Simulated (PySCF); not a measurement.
**Run report: CH5NSi, geometry relaxation**

The run: geometry relaxation of CH5NSi, multiplicity 3, SMILES C[Si]N. Method and program: PBE0-D3(BJ)/def2-SVP geometry optimisation, gas phase (PySCF 2.14.0).

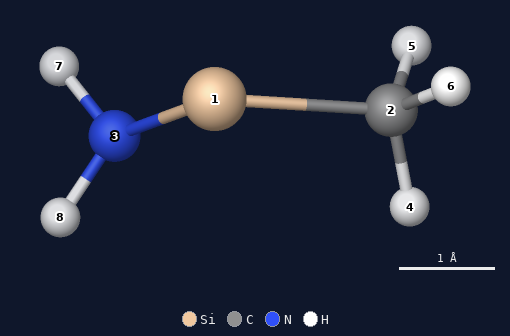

The structure as given in the input (ball-and-stick view, seen at a tilt; atoms are numbered from 1 in the order of the input). Bond lengths as drawn: C–H 1.08 to 1.09 Å, C–Si 1.92 Å, H–N 1.03 Å and N–Si 1.69 Å.

Key numbers

```tsv
quantity	value
outcome	converged
total energy	−384.895684 hartree
⟨S²⟩	2.003
dipole moment	1.15 D
point group	Cs
hardware	1 CPU thread, shared host
wall time	12 s
peak memory	0.37 GiB
```

Input file
```
{"job": {"xc": "PBE0", "basis": "def2-SVP", "d3": "d3bj", "grid": 2, "kind": "geom", "shake": 0.01}, "charge": 0, "multiplicity": 3}
Si     0.138161     0.971128    -0.021547
C     -1.350652    -0.239868    -0.126200
N      1.634806     0.195874     0.147818
H     -1.184355    -0.900761    -0.974633
H     -1.400885    -0.839504     0.770958
H     -2.280677     0.309428    -0.244024
H      2.160530     0.265073     1.033245
H      2.329149     0.210078    -0.613517
```

The first line tells a small driver script what to run in PySCF; the rest is the geometry in Å.

Launched with:
```bash
OMP_NUM_THREADS=1 python <driver script> task.json out
```

What the program printed
```
step   0  E = -384.89299252  max force = 0.044304
step   1  E = -384.89548684  max force = 0.004241
step   2  E = -384.89566568  max force = 0.001334
step   3  E = -384.89568287  max force = 0.000225
step   4  E = -384.89568445  max force = 0.000143
optimisation converged
```

Trajectory as extended XYZ (Å, eV, eV/Å), 5 frames, from step=0 to step=4
```
8
Properties=species:S:1:pos:R:3:forces:R:3 step=0 energy=-10473.47180
Si    0.1382    0.9711   -0.0215   -1.4310   0.3357  -0.1142
C    -1.3506   -0.2399   -0.1262    0.5608   0.5874  -0.1762
N     1.6348    0.1959    0.1478    2.2782  -0.3467   0.3024
H    -1.1844   -0.9008   -0.9746   -0.0560  -0.2311  -0.4004
H    -1.4009   -0.8395    0.7710   -0.0334  -0.3581   0.6568
H    -2.2807    0.3094   -0.2440   -0.3785   0.1827  -0.1188
H     2.1605    0.2651    1.0333   -0.4403  -0.1028  -0.4575
H     2.3291    0.2101   -0.6135   -0.4997  -0.0670   0.3079
8
Properties=species:S:1:pos:R:3:forces:R:3 step=1 energy=-10473.53967
Si    0.0935    0.8981    0.0212   -0.1665   0.2055  -0.0377
C    -1.3479   -0.3369   -0.1207    0.0791  -0.1760   0.0415
N     1.7114    0.2991    0.1902   -0.1692  -0.1012  -0.0412
H    -1.1947   -0.9983   -0.9899   -0.0430   0.0326   0.0269
H    -1.4131   -0.9562    0.7902   -0.0243   0.0319  -0.0492
H    -2.2980    0.2049   -0.2481    0.0716   0.0157  -0.0001
H     2.1980    0.3875    1.0707    0.1210  -0.0068   0.2181
H     2.3589    0.3481   -0.5845    0.1314  -0.0018  -0.1582
8
Properties=species:S:1:pos:R:3:forces:R:3 step=2 energy=-10473.54454
Si    0.0851    0.9169    0.0167   -0.0381   0.0686  -0.0127
C    -1.3393   -0.3382   -0.1192    0.0400  -0.0673   0.0155
N     1.7010    0.3036    0.1878    0.0277  -0.0292   0.0122
H    -1.1882   -0.9990   -0.9876   -0.0094   0.0106  -0.0016
H    -1.4050   -0.9536    0.7923   -0.0044   0.0114  -0.0053
H    -2.2879    0.2027   -0.2480   -0.0082   0.0142  -0.0031
H     2.1885    0.3713    1.0764   -0.0024  -0.0084  -0.0369
H     2.3540    0.3425   -0.5893   -0.0052   0.0000   0.0319
8
Properties=species:S:1:pos:R:3:forces:R:3 step=3 energy=-10473.54500
Si    0.0823    0.9251    0.0138    0.0013   0.0103  -0.0026
C    -1.3356   -0.3382   -0.1187    0.0012  -0.0069  -0.0002
N     1.6962    0.3035    0.1868   -0.0004  -0.0116   0.0021
H    -1.1849   -0.9985   -0.9872    0.0018   0.0028  -0.0036
H    -1.3998   -0.9515    0.7938    0.0031   0.0029   0.0038
H    -2.2854    0.2013   -0.2477   -0.0087  -0.0008   0.0000
H     2.1833    0.3637    1.0757    0.0010   0.0008  -0.0069
H     2.3520    0.3407   -0.5874    0.0008   0.0025   0.0075
8
Properties=species:S:1:pos:R:3:forces:R:3 step=4 energy=-10473.54505
Si    0.0822    0.9268    0.0124    0.0022   0.0016  -0.0012
C    -1.3352   -0.3377   -0.1191   -0.0063   0.0040  -0.0023
N     1.6950    0.3022    0.1869   -0.0014  -0.0073   0.0010
H    -1.1843   -0.9975   -0.9878    0.0018   0.0008  -0.0007
H    -1.3973   -0.9503    0.7940    0.0033   0.0005   0.0012
H    -2.2861    0.2004   -0.2471   -0.0009  -0.0035   0.0011
H     2.1816    0.3622    1.0759    0.0002   0.0019   0.0008
H     2.3522    0.3401   -0.5861    0.0011   0.0019   0.0000
```

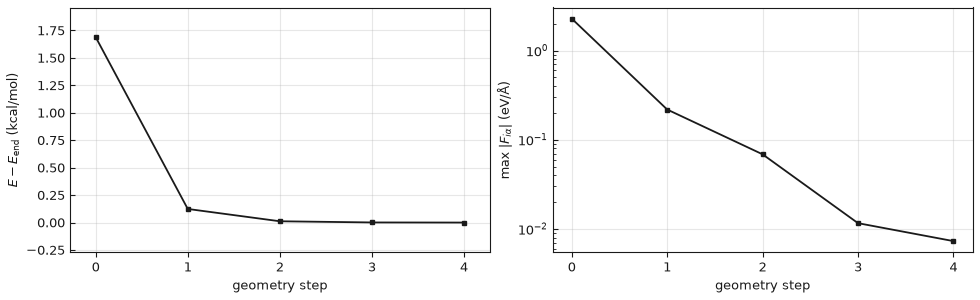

Progress of the relaxation, step by step (steps are counted from 0).

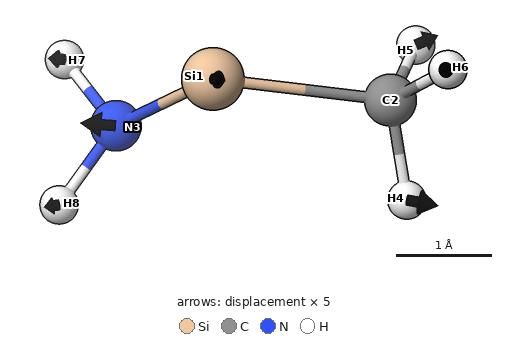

The starting structure with the displacements as black arrows, magnified 5 times (ball-and-stick view, seen at a tilt). The two geometries are laid on each other by the best rigid fit. The energy falls by 1.69 kcal/mol in 4 geometry steps. The largest force component goes from 2.3 to 0.0073 eV/Å. N3 moves most after the best rigid fit: 0.077 Å. By element the largest moves are N 0.077 Å, H 0.070 Å, Si 0.037 Å, C 0.015 Å. Distances before and after: Si1–N3 1.694 → 1.738 Å, C2–H5 1.080 → 1.101 Å, Si1–C2 1.922 → 1.904 Å, N3–H7 1.032 → 1.015 Å. Among the angles that change: H7–N3–H8 106.8° → 110.7°, C2–Si1–N3 113.7° → 117.3°, Si1–C2–H4 107.9° → 110.5°. (Atoms are counted from 1 in the order of the input.)

Hardware: one thread of Arm Neoverse V2. The machine was shared with other jobs.
